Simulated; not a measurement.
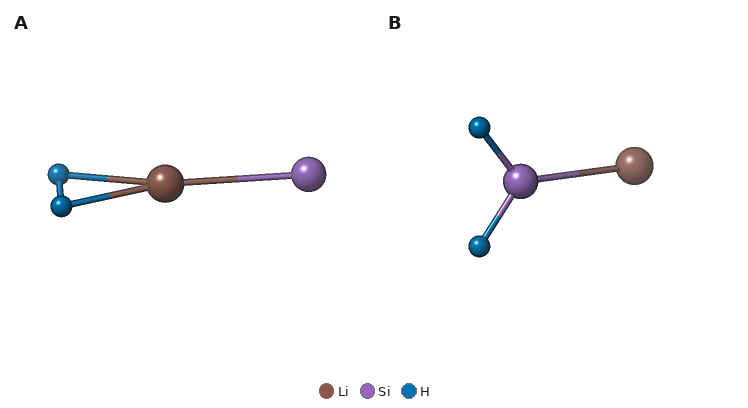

2 stationary structures of one formula. The species has charge +1 and is a spin singlet. Geometries: PBE0-D4/def2-TZVP. Electronic energies: RHF-CCSD(T) (frozen core)/def2-TZVPP, without zero-point energy. No frequency run is at hand to confirm each as a minimum.

Question: Which is lowest in energy, and by how much?

Answer: B is lowest (C2v); A lies 217.6 kJ/mol above it.

Give E(B) − E(A) in kJ/mol at these levels too: B3LYP-D4/def2-TZVPP; RHF-CCSD(T) (frozen core)/def2-TZVPP; PBE0-D4/def2-TZVP; ωB97M-V/def2-TZVPP; r2SCAN-D4/def2-TZVPP; PBE0-D4/def2-TZVPP; PBE-D4/def2-TZVPP.

```tsv
level	E(B) − E(A) (kJ/mol)
B3LYP-D4/def2-TZVPP	−226.5
RHF-CCSD(T) (frozen core)/def2-TZVPP	−217.6
PBE0-D4/def2-TZVP	−247.8
ωB97M-V/def2-TZVPP	−224.9
r2SCAN-D4/def2-TZVPP	−261.9
PBE0-D4/def2-TZVPP	−243.7
PBE-D4/def2-TZVPP	−236.1
```

Run times: 14 timed runs behind this (inputs of 4 atoms) took 0.55 to 6.5 s of wall time each (median 1.1 s), on 2 threads of Arm Neoverse V1. The hosts were shared, and the program was a development build.
